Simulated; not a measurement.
**CH6AlFO: molecular dynamics (part 2 of 4)**

The same run, continued: CH6AlFO; RKS PBE0-D4/def2-SVP.

Geometry of the input (Å):
```
Al -0.4793  -0.0209  -0.1779
H  -0.4763  1.6868  -0.6358
C  0.3785  -0.4325  1.5023
F  -1.9439  -0.6734  -0.6028
H  0.0833  1.1672  -1.3929
O  0.5651  0.0883  -1.7041
H  1.3313  0.0928  1.6063
H  -0.2505  -0.1544  2.3524
H  0.5794  -1.5052  1.5863
H  0.2123  -0.2485  -2.5338
```

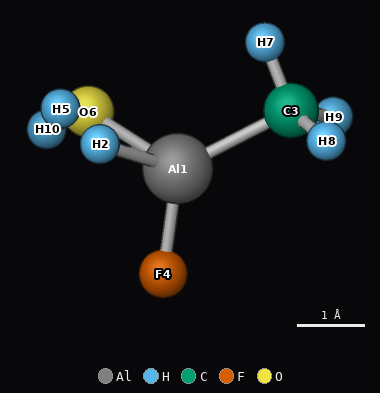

Figure 1. The geometry at step 13 of the log (ball-and-stick view, seen at a tilt; atoms are numbered from 1 in the order of the input).

```
Total energy: -12481.83140266 eV, -458.6988435584 hartree
Atom 0 at    -0.570051     0.020886    -0.059338 Å, force     0.425040    -0.047531     0.606062 eV/Å
Atom 1 at    -0.810266     1.555802     0.157778 Å, force     0.036357     0.544633    -0.238876 eV/Å
Atom 2 at     0.579338    -0.485446     1.615823 Å, force    -3.120118    -1.125271    -0.372302 eV/Å
Atom 3 at    -1.967792    -0.678590    -0.752587 Å, force     0.773058    -0.257857     0.352019 eV/Å
Atom 4 at     0.714826     0.980428    -2.340560 Å, force    -0.647458    -2.517629     1.472504 eV/Å
Atom 5 at     0.527284     0.099197    -1.828982 Å, force     0.807653     0.453802    -2.434184 eV/Å
Atom 6 at     1.431912     0.150230     1.684696 Å, force     1.208681     0.583414    -0.061880 eV/Å
Atom 7 at    -0.211536     0.034913     2.298938 Å, force     1.158097    -1.071999    -0.554288 eV/Å
Atom 8 at     0.785955    -1.566730     1.940307 Å, force    -0.265994     1.504550    -0.279701 eV/Å
Atom 9 at     0.656017    -0.678531    -2.479618 Å, force    -0.375315     1.933889     1.510645 eV/Å
Dipole moment:     0.785412    -0.021973    -0.934161 e Å
```

Trajectory as extended XYZ (Å, eV, eV/Å), 74 of the 81 frames kept, from step=0 to step=80
```
10
Properties=species:S:1:pos:R:3:forces:R:3 step=0 time_fs=0.0 energy=-12482.07434 temperature=1000.0
Al   -0.4793   -0.0209   -0.1779    0.3010   0.1570   0.3872
H    -0.4763    1.6868   -0.6358   -0.0406   0.0196   0.0506
C     0.3785   -0.4325    1.5023   -0.1132   0.0560  -0.2444
F    -1.9439   -0.6734   -0.6028   -0.4404  -0.2018  -0.1481
H     0.0833    1.1672   -1.3929    0.0843  -0.0109  -0.1140
O     0.5651    0.0883   -1.7041    0.1273   0.0775   0.0029
H     1.3313    0.0928    1.6063    0.2574   0.1428   0.0313
H    -0.2505   -0.1544    2.3524   -0.1765   0.0829   0.2220
H     0.5794   -1.5052    1.5863    0.0480  -0.2764   0.0096
H     0.2123   -0.2485   -2.5338   -0.0473  -0.0468  -0.1970
10
Properties=species:S:1:pos:R:3:forces:R:3 step=1 time_fs=0.5 energy=-12482.04641 temperature=973.6
Al   -0.4805   -0.0232   -0.1758    0.4792   0.2480   0.2324
H    -0.4929    1.6757   -0.6201    0.0905   0.1369  -0.1004
C     0.3769   -0.4334    1.5052    0.5894   0.5796  -0.6454
F    -1.9404   -0.6705   -0.6043   -0.6058  -0.2824  -0.1815
H     0.0938    1.1978   -1.4065   -0.0451  -0.4177   0.1323
O     0.5621    0.0865   -1.7058    0.2859   0.5511   0.5599
H     1.3464    0.1104    1.5792   -0.3601  -0.2060   0.0776
H    -0.2499   -0.1557    2.3429   -0.3265   0.2183   0.5522
H     0.5801   -1.4965    1.5848    0.1415  -0.5817   0.0500
H     0.2353   -0.2481   -2.5350   -0.2489  -0.2462  -0.6772
10
Properties=species:S:1:pos:R:3:forces:R:3 step=2 time_fs=1.0 energy=-12481.97110 temperature=902.0
Al   -0.4817   -0.0255   -0.1737    0.6461   0.3270   0.1031
H    -0.5092    1.6650   -0.6047    0.2151   0.2574  -0.2427
C     0.3754   -0.4341    1.5079    1.1974   1.0331  -1.0400
F    -1.9370   -0.6676   -0.6057   -0.7700  -0.3640  -0.2157
H     0.1042    1.2275   -1.4199   -0.1686  -0.7945   0.3545
O     0.5593    0.0848   -1.7073    0.3940   0.9704   1.0188
H     1.3606    0.1275    1.5523   -0.8943  -0.5173   0.1569
H    -0.2500   -0.1565    2.3347   -0.4584   0.3429   0.8462
H     0.5811   -1.4893    1.5833    0.2275  -0.8458   0.0867
H     0.2577   -0.2482   -2.5378   -0.3888  -0.4091  -1.0678
10
Properties=species:S:1:pos:R:3:forces:R:3 step=3 time_fs=1.5 energy=-12481.86797 temperature=803.7
Al   -0.4829   -0.0278   -0.1716    0.7991   0.3950  -0.0013
H    -0.5250    1.6550   -0.5899    0.3284   0.3758  -0.3689
C     0.3741   -0.4346    1.5105    1.6665   1.3783  -1.3801
F    -1.9336   -0.6647   -0.6072   -0.9316  -0.4457  -0.2504
H     0.1141    1.2553   -1.4323   -0.2810  -1.1327   0.5441
O     0.5564    0.0833   -1.7087    0.4313   1.2944   1.2911
H     1.3727    0.1434    1.5258   -1.3176  -0.7732   0.2599
H    -0.2512   -0.1565    2.3286   -0.5456   0.4421   1.0672
H     0.5827   -1.4840    1.5820    0.2971  -1.0336   0.1180
H     0.2791   -0.2493   -2.5432   -0.4466  -0.5003  -1.2796
10
Properties=species:S:1:pos:R:3:forces:R:3 step=4 time_fs=2.0 energy=-12481.75910 temperature=699.4
Al   -0.4839   -0.0300   -0.1694    0.9358   0.4530  -0.0822
H    -0.5401    1.6458   -0.5760    0.4271   0.4857  -0.4740
C     0.3732   -0.4349    1.5128    1.9757   1.5941  -1.6231
F    -1.9304   -0.6619   -0.6088   -1.0890  -0.5264  -0.2852
H     0.1234    1.2804   -1.4435   -0.3782  -1.4242   0.6955
O     0.5536    0.0820   -1.7098    0.3964   1.4967   1.3204
H     1.3816    0.1574    1.4999   -1.6237  -0.9670   0.3761
H    -0.2538   -0.1554    2.3250   -0.5647   0.5030   1.1848
H     0.5850   -1.4813    1.5811    0.3421  -1.1171   0.1427
H     0.2995   -0.2516   -2.5516   -0.4217  -0.4977  -1.2549
10
Properties=species:S:1:pos:R:3:forces:R:3 step=5 time_fs=2.5 energy=-12481.66122 temperature=605.3
Al   -0.4849   -0.0322   -0.1673    1.0541   0.5021  -0.1414
H    -0.5541    1.6378   -0.5632    0.5104   0.5802  -0.5562
C     0.3727   -0.4348    1.5147    2.1217   1.6750  -1.7430
F    -1.9274   -0.6592   -0.6104   -1.2407  -0.6047  -0.3196
H     0.1318    1.3020   -1.4529   -0.4577  -1.6628   0.8066
O     0.5509    0.0808   -1.7108    0.3088   1.5752   1.1071
H     1.3866    0.1691    1.4748   -1.8167  -1.0989   0.4960
H    -0.2576   -0.1531    2.3242   -0.5024   0.5179   1.1827
H     0.5881   -1.4812    1.5804    0.3574  -1.0819   0.1606
H     0.3189   -0.2550   -2.5630   -0.3350  -0.4020  -0.9927
10
Properties=species:S:1:pos:R:3:forces:R:3 step=7 time_fs=3.5 energy=-12481.52266 temperature=471.2
Al   -0.4866   -0.0364   -0.1632    1.2325   0.5841  -0.2101
H    -0.5783    1.6261   -0.5417    0.6351   0.7022  -0.6564
C     0.3730   -0.4337    1.5176    1.9722   1.4697  -1.6173
F    -1.9217   -0.6540   -0.6136   -1.5203  -0.7493  -0.3858
H     0.1452    1.3330   -1.4660   -0.5628  -1.9886   0.9161
O     0.5456    0.0793   -1.7123    0.0958   1.4720   0.2196
H     1.3834    0.1845    1.4286   -1.8912  -1.1850   0.7191
H    -0.2687   -0.1449    2.3309   -0.1526   0.4154   0.8497
H     0.5968   -1.4884    1.5803    0.3003  -0.6881   0.1777
H     0.3555   -0.2645   -2.5919   -0.1089  -0.0324  -0.0125
10
Properties=species:S:1:pos:R:3:forces:R:3 step=8 time_fs=4.0 energy=-12481.48000 temperature=429.9
Al   -0.4873   -0.0385   -0.1611    1.2943   0.6255  -0.2306
H    -0.5882    1.6227   -0.5333    0.6807   0.7230  -0.6792
C     0.3737   -0.4327    1.5185    1.7155   1.2196  -1.4164
F    -1.9192   -0.6515   -0.6153   -1.6450  -0.8134  -0.4167
H     0.1499    1.3415   -1.4692   -0.5904  -2.0921   0.9238
O     0.5430    0.0789   -1.7130    0.0177   1.3703  -0.2696
H     1.3750    0.1879    1.4080   -1.7806  -1.1403   0.8111
H    -0.2750   -0.1392    2.3376    0.0942   0.3166   0.5726
H     0.6023   -1.4948    1.5809    0.2380  -0.3820   0.1787
H     0.3733   -0.2696   -2.6071   -0.0245   0.1728   0.5262
10
Properties=species:S:1:pos:R:3:forces:R:3 step=9 time_fs=4.5 energy=-12481.45197 temperature=402.8
Al   -0.4879   -0.0405   -0.1591    1.3378   0.6686  -0.2451
H    -0.5965    1.6210   -0.5265    0.7177   0.7148  -0.6870
C     0.3748   -0.4314    1.5192    1.3619   0.8969  -1.1645
F    -1.9169   -0.6492   -0.6171   -1.7576  -0.8707  -0.4454
H     0.1532    1.3450   -1.4703   -0.6033  -2.1585   0.9040
O     0.5404    0.0787   -1.7137   -0.0270   1.2742  -0.6858
H     1.3623    0.1886    1.3893   -1.5700  -1.0337   0.8831
H    -0.2811   -0.1327    2.3456    0.3526   0.2037   0.2684
H     0.6084   -1.5020    1.5819    0.1640  -0.0494   0.1762
H     0.3910   -0.2742   -2.6210    0.0239   0.3540   0.9963
10
Properties=species:S:1:pos:R:3:forces:R:3 step=10 time_fs=5.0 energy=-12481.43762 temperature=388.9
Al   -0.4884   -0.0424   -0.1570    1.3624   0.7124  -0.2538
H    -0.6031    1.6211   -0.5213    0.7473   0.6779  -0.6816
C     0.3762   -0.4300    1.5196    0.9233   0.5169  -0.8889
F    -1.9148   -0.6469   -0.6189   -1.8566  -0.9206  -0.4716
H     0.1551    1.3433   -1.4692   -0.6024  -2.1851   0.8573
O     0.5378    0.0786   -1.7145   -0.0394   1.1979  -0.9833
H     1.3459    0.1869    1.3727   -1.2544  -0.8601   0.9292
H    -0.2863   -0.1258    2.3543    0.5970   0.0892  -0.0310
H     0.6149   -1.5094    1.5834    0.0864   0.2766   0.1710
H     0.4088   -0.2780   -2.6325    0.0365   0.4949   1.3528
10
Properties=species:S:1:pos:R:3:forces:R:3 step=11 time_fs=5.5 energy=-12481.43628 temperature=387.6
Al   -0.4887   -0.0443   -0.1550    1.3683   0.7569  -0.2575
H    -0.6078    1.6228   -0.5178    0.7696   0.6134  -0.6641
C     0.3777   -0.4284    1.5198    0.4070   0.0907  -0.6089
F    -1.9129   -0.6448   -0.6208   -1.9409  -0.9629  -0.4948
H     0.1555    1.3364   -1.4660   -0.5878  -2.1728   0.7845
O     0.5351    0.0788   -1.7155   -0.0263   1.1495  -1.1371
H     1.3265    0.1831    1.3583   -0.8299  -0.6144   0.9432
H    -0.2901   -0.1186    2.3629    0.8081  -0.0172  -0.3011
H     0.6215   -1.5162    1.5852    0.0125   0.5696   0.1642
H     0.4267   -0.2807   -2.6408    0.0195   0.5873   1.5717
10
Properties=species:S:1:pos:R:3:forces:R:3 step=12 time_fs=6.0 energy=-12481.44648 temperature=397.3
Al   -0.4889   -0.0461   -0.1531    1.3564   0.8027  -0.2572
H    -0.6108    1.6259   -0.5159    0.7843   0.5235  -0.6348
C     0.3793   -0.4269    1.5200   -0.1780  -0.3717  -0.3368
F    -1.9113   -0.6427   -0.6227   -2.0096  -0.9975  -0.5145
H     0.1545    1.3243   -1.4610   -0.5593  -2.1247   0.6858
O     0.5325    0.0791   -1.7166    0.0031   1.1332  -1.1359
H     1.3050    0.1778    1.3462   -0.2990  -0.2954   0.9197
H    -0.2920   -0.1115    2.3708    0.9733  -0.1087  -0.5252
H     0.6282   -1.5216    1.5874   -0.0523   0.8106   0.1568
H     0.4446   -0.2819   -2.6453   -0.0189   0.6278   1.6421
10
Properties=species:S:1:pos:R:3:forces:R:3 step=13 time_fs=6.5 energy=-12481.46553 temperature=415.6
Al   -0.4890   -0.0478   -0.1511    1.3267   0.8486  -0.2508
H    -0.6118    1.6303   -0.5155    0.7903   0.4113  -0.5936
C     0.3809   -0.4254    1.5200   -0.8117  -0.8547  -0.0821
F    -1.9099   -0.6409   -0.6247   -2.0619  -1.0246  -0.5306
H     0.1522    1.3071   -1.4543   -0.5160  -2.0381   0.5598
O     0.5299    0.0796   -1.7179    0.0407   1.1473  -0.9765
H     1.2829    0.1718    1.3363    0.3204   0.0884   0.8565
H    -0.2916   -0.1046    2.3774    1.0850  -0.1810  -0.6930
H     0.6348   -1.5250    1.5901   -0.1040   0.9877   0.1501
H     0.4625   -0.2816   -2.6458   -0.0696   0.6151   1.5601
10
Properties=species:S:1:pos:R:3:forces:R:3 step=14 time_fs=7.0 energy=-12481.49047 temperature=439.7
Al   -0.4890   -0.0494   -0.1492    1.2777   0.8899  -0.2327
H    -0.6110    1.6357   -0.5165    0.7861   0.2804  -0.5399
C     0.3824   -0.4240    1.5200   -1.4516  -1.3291   0.1433
F    -1.9088   -0.6391   -0.6268   -2.0971  -1.0445  -0.5427
H     0.1486    1.2851   -1.4463   -0.4577  -1.9003   0.4034
O     0.5272    0.0803   -1.7194    0.0812   1.1811  -0.6631
H     1.2615    0.1660    1.3284    0.9853   0.5114   0.7581
H    -0.2885   -0.0982    2.3823    1.1396  -0.2317  -0.7984
H     0.6412   -1.5261    1.5930   -0.1397   1.0932   0.1451
H     0.4802   -0.2799   -2.6427   -0.1237   0.5496   1.3268
10
Properties=species:S:1:pos:R:3:forces:R:3 step=15 time_fs=7.5 energy=-12481.51947 temperature=467.9
Al   -0.4888   -0.0510   -0.1473    1.2083   0.9231  -0.1972
H    -0.6082    1.6418   -0.5188    0.7700   0.1355  -0.4733
C     0.3835   -0.4230    1.5201   -2.0264  -1.7462   0.3195
F    -1.9080   -0.6375   -0.6289   -2.1152  -1.0579  -0.5509
H     0.1439    1.2584   -1.4373   -0.3851  -1.7002   0.2151
O     0.5246    0.0811   -1.7210    0.1203   1.2217  -0.2081
H     1.2425    0.1615    1.3223    1.6225   0.9261   0.6388
H    -0.2827   -0.0923    2.3854    1.1353  -0.2590  -0.8373
H     0.6472   -1.5246    1.5963   -0.1575   1.1231   0.1433
H     0.4976   -0.2768   -2.6364   -0.1724   0.4339   0.9501
10
Properties=species:S:1:pos:R:3:forces:R:3 step=16 time_fs=8.0 energy=-12481.55287 temperature=500.4
Al   -0.4886   -0.0525   -0.1454    1.1190   0.9477  -0.1417
H    -0.6037    1.6482   -0.5222    0.7404  -0.0181  -0.3934
C     0.3842   -0.4223    1.5202   -2.4422  -2.0402   0.4181
F    -1.9074   -0.6360   -0.6312   -2.1161  -1.0654  -0.5551
H     0.1383    1.2277   -1.4278   -0.2998  -1.4348  -0.0034
O     0.5220    0.0822   -1.7225    0.1541   1.2552   0.3617
H     1.2274    0.1591    1.3178    2.1358   1.2667   0.5225
H    -0.2742   -0.0871    2.3864    1.0719  -0.2616  -0.8068
H     0.6528   -1.5203    1.6000   -0.1556   1.0748   0.1461
H     0.5146   -0.2727   -2.6278   -0.2075   0.2757   0.4520
10
Properties=species:S:1:pos:R:3:forces:R:3 step=18 time_fs=9.0 energy=-12481.63518 temperature=579.9
Al   -0.4878   -0.0552   -0.1417    0.8845   0.9735   0.0363
H    -0.5893    1.6604   -0.5317    0.6373  -0.3266  -0.1965
C     0.3842   -0.4221    1.5207   -2.4661  -2.0161   0.2701
F    -1.9070   -0.6334   -0.6358   -2.0683  -1.0653  -0.5518
H     0.1253    1.1568   -1.4094   -0.1106  -0.6980  -0.5069
O     0.5169    0.0848   -1.7255    0.2097   1.1969   1.6140
H     1.2131    0.1640    1.3123    2.4453   1.4716   0.4015
H    -0.2499   -0.0784    2.3830    0.7738  -0.1873  -0.5323
H     0.6630   -1.5045    1.6084   -0.0884   0.7454   0.1699
H     0.5472   -0.2630   -2.6087   -0.2173  -0.0941  -0.7044
10
Properties=species:S:1:pos:R:3:forces:R:3 step=19 time_fs=9.5 energy=-12481.67586 temperature=618.7
Al   -0.4872   -0.0565   -0.1398    0.7425   0.9760   0.1588
H    -0.5798    1.6656   -0.5372    0.5644  -0.4677  -0.0833
C     0.3834   -0.4227    1.5210   -2.0306  -1.6595   0.0041
F    -1.9073   -0.6323   -0.6382   -2.0211  -1.0590  -0.5441
H     0.1182    1.1184   -1.4017   -0.0256  -0.2187  -0.7696
O     0.5144    0.0864   -1.7266    0.2533   1.0214   2.1095
H     1.2148    0.1717    1.3110    2.1861   1.2855   0.4203
H    -0.2347   -0.0748    2.3792    0.5495  -0.1094  -0.2932
H     0.6677   -1.4936    1.6132   -0.0225   0.4743   0.1924
H     0.5626   -0.2583   -2.6010   -0.1961  -0.2429  -1.1948
10
Properties=species:S:1:pos:R:3:forces:R:3 step=20 time_fs=10.0 energy=-12481.70248 temperature=643.9
Al   -0.4866   -0.0576   -0.1379    0.5882   0.9740   0.2986
H    -0.5689    1.6696   -0.5430    0.4793  -0.5909   0.0353
C     0.3822   -0.4235    1.5214   -1.3749  -1.1274  -0.3617
F    -1.9078   -0.6314   -0.6407   -1.9600  -1.0492  -0.5323
H     0.1111    1.0794   -1.3958    0.0333   0.3382  -1.0161
O     0.5119    0.0882   -1.7274    0.3373   0.6854   2.3737
H     1.2216    0.1825    1.3107    1.7169   0.9468   0.4782
H    -0.2182   -0.0714    2.3746    0.2900  -0.0071   0.0003
H     0.6724   -1.4816    1.6185    0.0626   0.1495   0.2217
H     0.5776   -0.2541   -2.5961   -0.1728  -0.3194  -1.4977
10
Properties=species:S:1:pos:R:3:forces:R:3 step=21 time_fs=10.5 energy=-12481.70328 temperature=644.5
Al   -0.4860   -0.0587   -0.1360    0.4267   0.9705   0.4461
H    -0.5569    1.6722   -0.5487    0.3850  -0.6901   0.1548
C     0.3807   -0.4246    1.5217   -0.6088  -0.5029  -0.7782
F    -1.9085   -0.6305   -0.6433   -1.8861  -1.0359  -0.5161
H     0.1040    1.0412   -1.3924    0.0477   0.9691  -1.2235
O     0.5095    0.0900   -1.7279    0.4900   0.1600   2.3315
H     1.2326    0.1956    1.3116    1.1342   0.5225   0.5511
H    -0.2010   -0.0681    2.3701    0.0145   0.1123   0.3262
H     0.6772   -1.4693    1.6242    0.1615  -0.2047   0.2564
H     0.5922   -0.2507   -2.5948   -0.1648  -0.3007  -1.5482
10
Properties=species:S:1:pos:R:3:forces:R:3 step=22 time_fs=11.0 energy=-12481.67169 temperature=614.4
Al   -0.4853   -0.0596   -0.1340    0.2651   0.9690   0.5870
H    -0.5439    1.6732   -0.5540    0.2852  -0.7609   0.2700
C     0.3791   -0.4258    1.5218    0.1592   0.1270  -1.1847
F    -1.9095   -0.6298   -0.6459   -1.8010  -1.0187  -0.4949
H     0.0971    1.0053   -1.3919    0.0008   1.6581  -1.3694
O     0.5071    0.0919   -1.7280    0.7317  -0.5473   1.9737
H     1.2463    0.2099    1.3138    0.5320   0.0803   0.6155
H    -0.1837   -0.0645    2.3663   -0.2516   0.2359   0.6511
H     0.6824   -1.4574    1.6306    0.2649  -0.5548   0.2934
H     0.6064   -0.2480   -2.5973   -0.1863  -0.1887  -1.3418
10
Properties=species:S:1:pos:R:3:forces:R:3 step=23 time_fs=11.5 energy=-12481.61069 temperature=556.5
Al   -0.4846   -0.0605   -0.1320    0.1115   0.9726   0.7035
H    -0.5303    1.6723   -0.5586    0.1836  -0.8007   0.3759
C     0.3776   -0.4270    1.5217    0.8470   0.6909  -1.5174
F    -1.9107   -0.6293   -0.6486   -1.7062  -0.9969  -0.4685
H     0.0902    0.9734   -1.3946   -0.1135   2.3687  -1.4393
O     0.5049    0.0937   -1.7278    1.0607  -1.3810   1.3645
H     1.2613    0.2244    1.3175   -0.0212  -0.3285   0.6560
H    -0.1671   -0.0603    2.3641   -0.4799   0.3453   0.9329
H     0.6882   -1.4469    1.6377    0.3594  -0.8600   0.3282
H     0.6202   -0.2457   -2.6029   -0.2414  -0.0104  -0.9358
10
Properties=species:S:1:pos:R:3:forces:R:3 step=24 time_fs=12.0 energy=-12481.53473 temperature=484.7
Al   -0.4839   -0.0613   -0.1299   -0.0262   0.9824   0.7767
H    -0.5162    1.6695   -0.5624    0.0838  -0.8087   0.4676
C     0.3762   -0.4280    1.5212    1.4075   1.1412  -1.7191
F    -1.9121   -0.6289   -0.6514   -1.6033  -0.9696  -0.4363
H     0.0829    0.9472   -1.4009   -0.2808   3.0347  -1.4356
O     0.5028    0.0953   -1.7274    1.4435  -2.2383   0.6226
H     1.2762    0.2381    1.3227   -0.4874  -0.6747   0.6663
H    -0.1516   -0.0553    2.3641   -0.6446   0.4198   1.1278
H     0.6949   -1.4384    1.6456    0.4296  -1.0790   0.3548
H     0.6334   -0.2435   -2.6108   -0.3222   0.1923  -0.4247
10
Properties=species:S:1:pos:R:3:forces:R:3 step=25 time_fs=12.5 energy=-12481.46738 temperature=421.4
Al   -0.4832   -0.0620   -0.1278   -0.1419   0.9971   0.7907
H    -0.5019    1.6648   -0.5651   -0.0119  -0.7853   0.5416
C     0.3751   -0.4289    1.5205    1.8262   1.4537  -1.7480
F    -1.9137   -0.6285   -0.6542   -1.4936  -0.9359  -0.3981
H     0.0751    0.9282   -1.4105   -0.4591   3.5596  -1.3810
O     0.5009    0.0965   -1.7269    1.8142  -2.9826  -0.1137
H     1.2899    0.2503    1.3295   -0.8526  -0.9464   0.6468
H    -0.1376   -0.0493    2.3668   -0.7289   0.4412   1.2005
H     0.7027   -1.4325    1.6544    0.4609  -1.1792   0.3666
H     0.6458   -0.2409   -2.6197   -0.4133   0.3776   0.0945
```

A run of the calculation behind this (10 atoms in its input) needed 76 s of wall time on 4 threads of Intel Xeon Platinum 8488C. Command: `dft run in.yaml --threads 4 --pin off --events-out ev --progress --plain --max-ram 9574MiB`. The host was shared with other jobs. The program was a development build.
